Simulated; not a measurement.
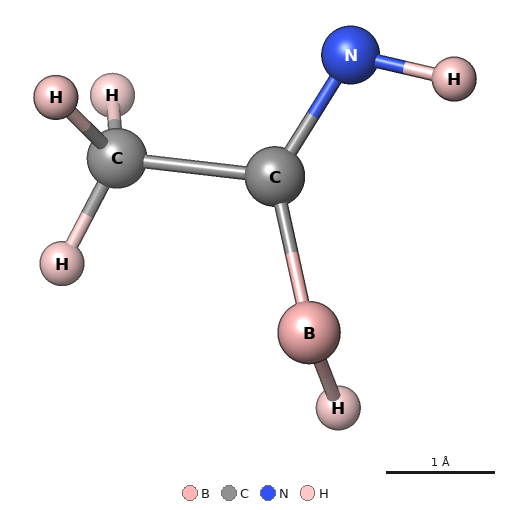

Atoms fade into the background with distance from the viewer. State: charge −1, singlet. The computed structure is the end point of a PBE-D4/def2-SVPD optimisation. No frequency run is at hand to confirm it as a minimum. Masses are those of the most abundant isotopes; constants are for the rigid equilibrium geometry.

What kind of rotor is it, and what are its rotational constants in cm⁻¹?

An asymmetric top (C1): A = 0.337, B = 0.316, C = 0.172 cm⁻¹. Ray's parameter κ is 0.75, nearer the oblate limit.

Timing: the calculation behind this (9 atoms in its input) took 35 s on 2 threads of Arm Neoverse V1. The host was shared, and the program was a development build.
